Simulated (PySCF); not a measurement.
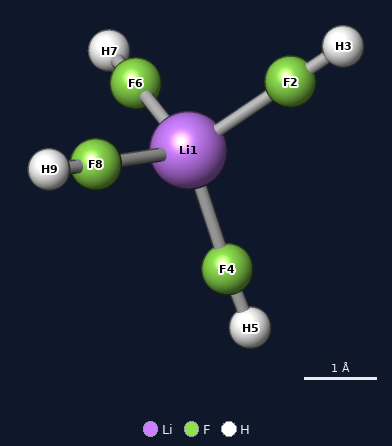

*The starting structure (ball-and-stick view, seen at a tilt; atoms are numbered from 1 in the order of the input). Sticks mark near contacts.*

Bond lengths as drawn: F–H 0.92 to 0.95 Å and F–Li 1.83 to 1.87 Å.

**Geometry relaxation, with input and output: LiH4F4 (charge +1)**

LiH4F4, charge +1, computed with PBE0-D3(BJ)/def2-SVPD geometry optimisation, gas phase (PySCF 2.14.0).

**The input**
```
{"job": {"xc": "PBE0", "basis": "def2-SVPD", "d3": "d3bj", "grid": 2, "kind": "geom", "shake": 0.01}, "charge": 1, "multiplicity": 1, "parts": [{"atoms": "0-0", "charge": 1, "multiplicity": 1}, {"atoms": "1-2", "charge": 0, "multiplicity": 1}, {"atoms": "3-4", "charge": 0, "multiplicity": 1}, {"atoms": "5-6", "charge": 0, "multiplicity": 1}, {"atoms": "7-8", "charge": 0, "multiplicity": 1}]}
Li    -0.951866    -0.899683     0.707644
F     -2.652170    -1.538949     0.321263
H     -3.522243    -1.872665     0.125331
F      0.327003    -1.901676    -0.149165
H      0.937397    -2.439746    -0.583767
F     -0.699517    -0.933023     2.517800
H     -0.545045    -0.968931     3.447665
F     -0.827591     0.874465     0.126528
H     -0.774725     1.765764    -0.134479
```

The first line tells a small driver script what to run in PySCF; the rest is the geometry in Å.

Run on 1 CPU thread, shared host.

Run as:
```bash
OMP_NUM_THREADS=1 python <driver script> task.json out
```

**Output**
```
step   0  E = -408.49471808  max force = 0.027437
step   1  E = -408.49629657  max force = 0.004815
step   2  E = -408.49637793  max force = 0.001047
step   3  E = -408.49642354  max force = 0.001931
step   4  E = -408.49646430  max force = 0.001232
step   5  E = -408.49647961  max force = 0.000508
step   6  E = -408.49650140  max force = 0.001001
step   7  E = -408.49653175  max force = 0.001965
step   8  E = -408.49655904  max force = 0.001863
step   9  E = -408.49657234  max force = 0.000823
step  10  E = -408.49658363  max force = 0.000733
step  11  E = -408.49659751  max force = 0.001760
step  12  E = -408.49663368  max force = 0.003061
step  13  E = -408.49670114  max force = 0.003887
step  14  E = -408.49681988  max force = 0.003390
step  15  E = -408.49685603  max force = 0.001804
step  16  E = -408.49694718  max force = 0.001107
step  17  E = -408.49698650  max force = 0.001590
step  18  E = -408.49704759  max force = 0.002093
step  19  E = -408.49707991  max force = 0.001472
step  20  E = -408.49715108  max force = 0.001749
step  21  E = -408.49721313  max force = 0.003250
step  22  E = -408.49729534  max force = 0.003638
step  23  E = -408.49733549  max force = 0.001910
step  24  E = -408.49735159  max force = 0.000290
step  25  E = -408.49735467  max force = 0.000603
step  26  E = -408.49736159  max force = 0.001050
step  27  E = -408.49738696  max force = 0.001915
step  28  E = -408.49742237  max force = 0.002319
step  29  E = -408.49746780  max force = 0.001719
step  30  E = -408.49749466  max force = 0.001249
step  31  E = -408.49753155  max force = 0.001565
step  32  E = -408.49757059  max force = 0.002592
step  33  E = -408.49765030  max force = 0.003218
step  34  E = -408.49772374  max force = 0.002324
step  35  E = -408.49776661  max force = 0.000665
step  36  E = -408.49779771  max force = 0.001100
step  37  E = -408.49781870  max force = 0.001140
step  38  E = -408.49785866  max force = 0.000984
step  39  E = -408.49791505  max force = 0.000532
step  40  E = -408.49794577  max force = 0.000816
step  41  E = -408.49795322  max force = 0.000680
step  42  E = -408.49796981  max force = 0.000364
step  43  E = -408.49797544  max force = 0.000415
optimisation converged
```

**Trajectory as extended XYZ (Å, eV, eV/Å), 11 of the 44 frames kept, from step=0 to step=43**
```
9
Properties=species:S:1:pos:R:3:forces:R:3 step=0 energy=-11115.70746
Li   -0.9519   -0.8997    0.7076   -0.0690   0.0802  -0.0786
F    -2.6522   -1.5390    0.3213   -1.4109  -0.5459  -0.3238
H    -3.5222   -1.8727    0.1253    1.2827   0.4935   0.2856
F     0.3270   -1.9017   -0.1492    0.0258  -0.0115  -0.0075
H     0.9374   -2.4398   -0.5838    0.1232  -0.1129  -0.0943
F    -0.6995   -0.9330    2.5178    0.1875  -0.0458   1.1986
H    -0.5451   -0.9689    3.4477   -0.1522   0.0348  -0.9431
F    -0.8276    0.8745    0.1265    0.0287   0.3657  -0.1117
H    -0.7747    1.7658   -0.1345   -0.0158  -0.2580   0.0748
9
Properties=species:S:1:pos:R:3:forces:R:3 step=4 energy=-11115.75498
Li   -0.9894   -0.8516    0.7429    0.0188  -0.0166  -0.0315
F    -2.7019   -1.5403    0.2985   -0.0626  -0.0215  -0.0052
H    -3.4768   -1.9432   -0.0122    0.0634   0.0336   0.0214
F     0.3136   -1.9190   -0.1531   -0.0055   0.0131   0.0131
H     0.8817   -2.4920   -0.6066   -0.0002  -0.0027  -0.0047
F    -0.6929   -0.9234    2.6130   -0.0106  -0.0027   0.0343
H    -0.4506   -1.0085    3.5031   -0.0041   0.0015  -0.0369
F    -0.8353    0.9434    0.1398    0.0038  -0.0018   0.0048
H    -0.7572    1.8203   -0.1467   -0.0029  -0.0030   0.0048
9
Properties=species:S:1:pos:R:3:forces:R:3 step=9 energy=-11115.75792
Li   -0.9534   -0.8848    0.6859    0.0023  -0.0029   0.0179
F    -2.7228   -1.4576    0.3287    0.0335   0.0234   0.0261
H    -3.5240   -1.8129    0.0337   -0.0423  -0.0235  -0.0272
F     0.3484   -1.9427   -0.1974    0.0034   0.0004   0.0062
H     0.9077   -2.5147   -0.6634   -0.0059   0.0009  -0.0038
F    -0.7542   -0.9847    2.5728   -0.0233  -0.0003  -0.0292
H    -0.5133   -1.0832    3.4607    0.0221  -0.0056   0.0219
F    -0.7777    0.9347    0.1898    0.0135   0.0037  -0.0139
H    -0.7194    1.8315   -0.0321   -0.0032   0.0038   0.0019
9
Properties=species:S:1:pos:R:3:forces:R:3 step=13 energy=-11115.76142
Li   -0.9654   -0.8843    0.7050   -0.0553   0.0608  -0.0190
F    -2.7774   -1.3452    0.3636   -0.1869  -0.0832  -0.0782
H    -3.5536   -1.6837   -0.0206    0.1999   0.0842   0.0882
F     0.2863   -1.9667   -0.1791    0.0481  -0.0333  -0.0149
H     0.7899   -2.5490   -0.6933   -0.0012  -0.0041  -0.0144
F    -0.7883   -1.0569    2.5689    0.0269  -0.0176   0.1515
H    -0.4155   -1.2048    3.4057   -0.0278   0.0199  -0.1089
F    -0.6697    0.9358    0.2093    0.0108  -0.0181  -0.0177
H    -0.6151    1.8403    0.0192   -0.0145  -0.0086   0.0133
9
Properties=species:S:1:pos:R:3:forces:R:3 step=17 energy=-11115.76919
Li   -0.9842   -0.8865    0.7240   -0.0368   0.0270  -0.0106
F    -2.8439   -1.1838    0.4303    0.0818   0.0232   0.0365
H    -3.5686   -1.4855   -0.0589   -0.0590  -0.0203  -0.0326
F     0.2343   -2.0293   -0.1861    0.0071  -0.0066   0.0177
H     0.6484   -2.6116   -0.7756   -0.0092   0.0084  -0.0075
F    -0.8328   -1.1282    2.5966   -0.0040   0.0065  -0.0316
H    -0.2914   -1.3179    3.3234    0.0155  -0.0017   0.0285
F    -0.5437    0.9058    0.2259    0.0274  -0.0436  -0.0185
H    -0.5268    1.8228    0.0994   -0.0229   0.0073   0.0181
9
Properties=species:S:1:pos:R:3:forces:R:3 step=22 energy=-11115.77759
Li   -0.9871   -0.8920    0.7177    0.0268  -0.0223   0.0052
F    -2.8453   -1.1160    0.4872   -0.1871  -0.0610  -0.1164
H    -3.5926   -1.3863    0.0042    0.1554   0.0550   0.1168
F     0.1712   -2.1066   -0.1736   -0.0038  -0.0136   0.0122
H     0.4769   -2.6549   -0.8546    0.0048   0.0056  -0.0129
F    -0.7445   -1.0897    2.5845    0.0621  -0.0131   0.0794
H    -0.1499   -1.2413    3.2810   -0.0664   0.0107  -0.0724
F    -0.4408    0.8296    0.1529    0.0040   0.0498  -0.0161
H    -0.5967    1.7428    0.1795    0.0041  -0.0110   0.0040
9
Properties=species:S:1:pos:R:3:forces:R:3 step=26 energy=-11115.77939
Li   -0.9683   -0.9014    0.6907    0.0081   0.0107   0.0060
F    -2.8425   -1.1256    0.4994    0.0540   0.0229   0.0169
H    -3.6173   -1.3944    0.0709   -0.0512  -0.0224  -0.0217
F     0.1920   -2.1120   -0.1986   -0.0056  -0.0145   0.0089
H     0.5041   -2.6400   -0.8929    0.0012   0.0120  -0.0073
F    -0.7482   -1.0958    2.5646   -0.0228   0.0085  -0.0227
H    -0.1872   -1.2507    3.2846    0.0218  -0.0106   0.0201
F    -0.4357    0.8482    0.1520   -0.0075  -0.0112  -0.0020
H    -0.6056    1.7573    0.2081    0.0020   0.0047   0.0019
9
Properties=species:S:1:pos:R:3:forces:R:3 step=30 energy=-11115.78302
Li   -0.9414   -0.8479    0.7309   -0.0043  -0.0642  -0.0013
F    -2.7966   -1.2297    0.5187    0.0158   0.0474  -0.0087
H    -3.6007   -1.6332    0.3011   -0.0192  -0.0279   0.0006
F     0.1668   -2.0610   -0.2343   -0.0204   0.0036   0.0088
H     0.4597   -2.3366   -1.0693    0.0189   0.0053   0.0060
F    -0.6685   -1.1070    2.5888   -0.0084   0.0228   0.0020
H    -0.1350   -1.3760    3.2967    0.0184  -0.0048   0.0011
F    -0.5191    0.8824    0.0947   -0.0004   0.0170  -0.0133
H    -0.6740    1.7945    0.1516   -0.0002   0.0007   0.0047
9
Properties=species:S:1:pos:R:3:forces:R:3 step=34 energy=-11115.78925
Li   -1.0029   -0.8778    0.7441   -0.0091   0.0021   0.0172
F    -2.8432   -1.2969    0.4855   -0.1106  -0.0412  -0.0232
H    -3.6116   -1.8134    0.4127    0.1195   0.0587   0.0280
F     0.1555   -2.0724   -0.1588   -0.0020   0.0084  -0.0364
H     0.5658   -2.1977   -0.9808    0.0125  -0.0169   0.0033
F    -0.5773   -0.9900    2.5928    0.0333  -0.0080   0.0416
H     0.0308   -1.2551    3.2417   -0.0422   0.0141  -0.0464
F    -0.6401    0.8377   -0.0107    0.0056  -0.0075   0.0201
H    -0.7857    1.7511    0.0524   -0.0070  -0.0096  -0.0042
9
Properties=species:S:1:pos:R:3:forces:R:3 step=39 energy=-11115.79445
Li   -0.9772   -0.8849    0.7115    0.0035  -0.0203  -0.0188
F    -2.8428   -1.1954    0.5176    0.0013   0.0273  -0.0234
H    -3.5855   -1.7485    0.5446   -0.0036  -0.0134   0.0097
F     0.1409   -2.0794   -0.2654   -0.0152   0.0077   0.0081
H     0.5671   -2.2260   -1.0756   -0.0006  -0.0006   0.0045
F    -0.5981   -1.0442    2.5604    0.0050  -0.0038   0.0168
H    -0.0117   -1.3438    3.2124    0.0074  -0.0013   0.0054
F    -0.6101    0.8517    0.0403    0.0084   0.0053   0.0046
H    -0.7913    1.7560    0.1330   -0.0063  -0.0009  -0.0068
9
Properties=species:S:1:pos:R:3:forces:R:3 step=43 energy=-11115.79610
Li   -0.9741   -0.8818    0.7241   -0.0004   0.0116   0.0213
F    -2.8496   -1.1049    0.5188    0.0000  -0.0084  -0.0060
H    -3.5720   -1.6814    0.5907   -0.0008   0.0116   0.0059
F     0.0689   -2.1041   -0.2777    0.0051  -0.0196  -0.0012
H     0.4878   -2.2630   -1.0892    0.0009   0.0015  -0.0052
F    -0.5537   -1.0739    2.5757    0.0022  -0.0044  -0.0211
H     0.0550   -1.3871    3.2006   -0.0040   0.0052   0.0001
F    -0.5763    0.8418    0.0321   -0.0046   0.0029   0.0162
H    -0.7947    1.7399    0.1037    0.0015  -0.0003  -0.0101
```

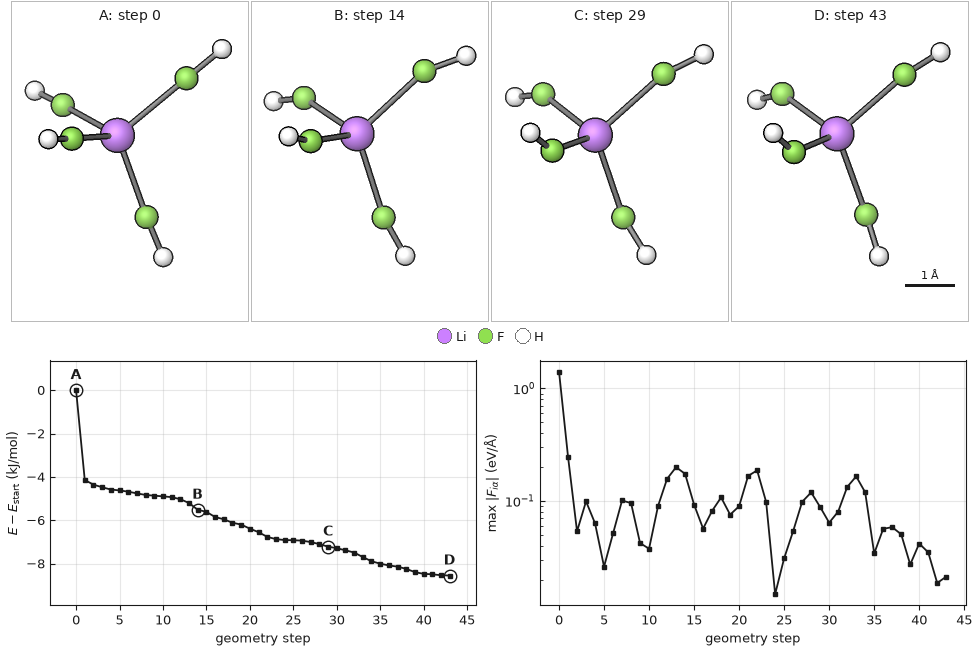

*Frames of the relaxation (ball-and-stick view, seen at a tilt) above the curves, on which the letters mark them (steps are counted from 0).*

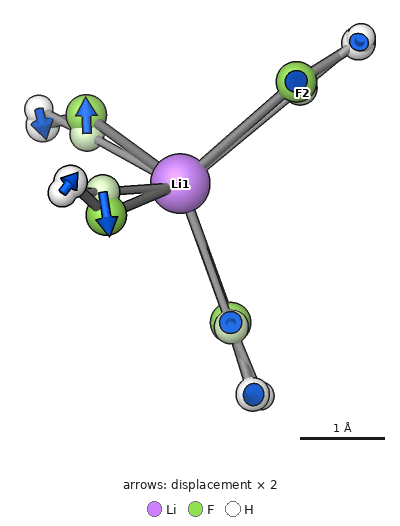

*Start (faint) and end (solid) with the displacements as blue arrows, magnified 2 times (ball-and-stick view, seen at a tilt). The two geometries are laid on each other by the best rigid fit.*

F8 moves most after the best rigid fit: 0.28 Å. By element the largest moves are F 0.28 Å, H 0.22 Å, Li 0.03 Å. Among the contacts that change: Li1–F6 1.828 → 1.908 Å, Li1–F4 1.837 → 1.894 Å, Li1–F2 1.857 → 1.900 Å, Li1–F8 1.871 → 1.899 Å. Among the angles that change: Li1–F8–H9 178.1° → 143.3°, Li1–F2–H3 179.6° → 146.5°, Li1–F6–H7 178.1° → 146.4°. Over 43 geometry steps the energy falls by 8.55 kJ/mol. The largest force component goes from 1.4 to 0.021 eV/Å. (Atoms are counted from 1 in the order of the input.)

**Key numbers**

- outcome: converged
- total energy: −408.497975 hartree
- point group: C1
- wall time: 2.8 min
- peak memory: 0.59 GiB

Hardware used: one thread of Intel Xeon 6975P-C. The machine was shared with other jobs.
